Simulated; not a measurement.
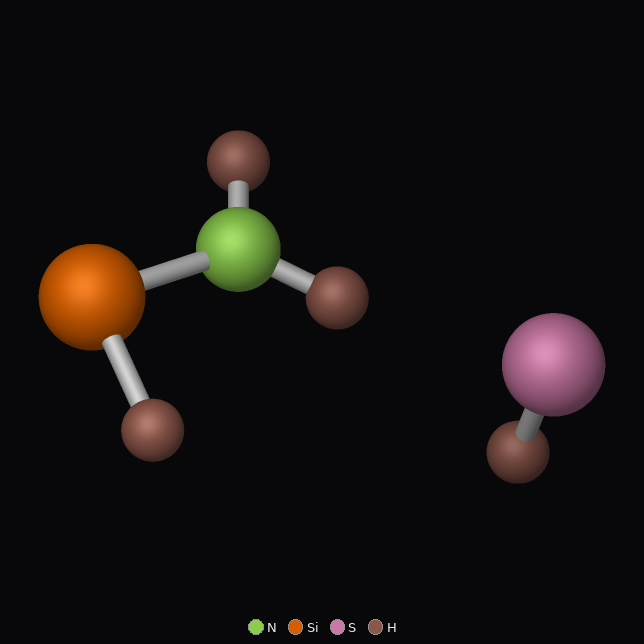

A ball-and-stick model of a molecule.

Charge −1, singlet. The geometry was computed by an optimisation with PBE0-D4/def2-TZVPD. No frequency run is at hand to confirm it as a minimum.

Description:

Formula H₄NSSi⁻. Judged by distances it falls into 2 fragments: H3NSi, HS. This geometry has C1 symmetry. Coordination: 1 N trigonal planar; 1 Si bent.

Time and hardware: the PBE0-D4/def2-TZVPD run behind this (7 atoms in its input) needed 56 s of wall time on 2 threads of Arm Neoverse V2. The host was shared, and the program was a development build.
